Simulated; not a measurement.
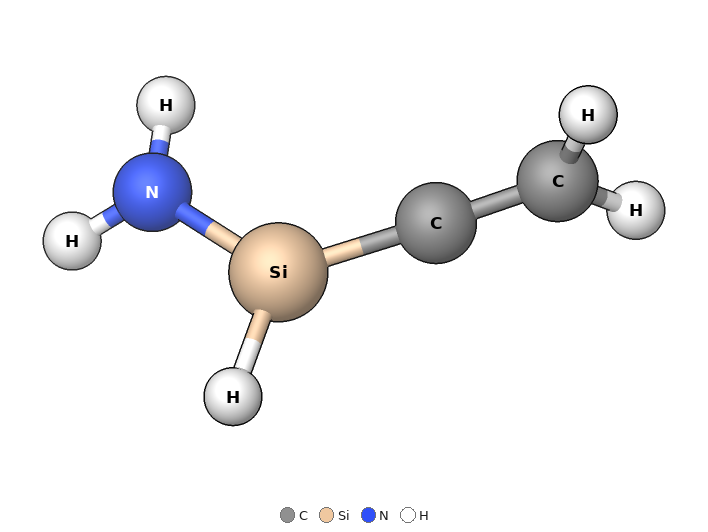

The geometry was computed by an optimisation with PBE0-D4/def2-TZVP. No frequency run is at hand to confirm it as a minimum. Level of theory: RKS PBE0-D4/def2-TZVPP.

Question: Estimate the LUMO energy (Kohn–Sham orbital).

Answer: −0.67 eV.

Question: Estimate the HOMO energy (Kohn–Sham orbital).

Answer: −5.43 eV.

Question: Give the dispersion correction at this level.

Answer: −13.8 kJ/mol.

The PBE0-D4/def2-TZVPP run behind this (9 atoms in its input) took 3 s of wall time on 2 threads of Arm Neoverse V1. The host was shared, and the program was a development build.
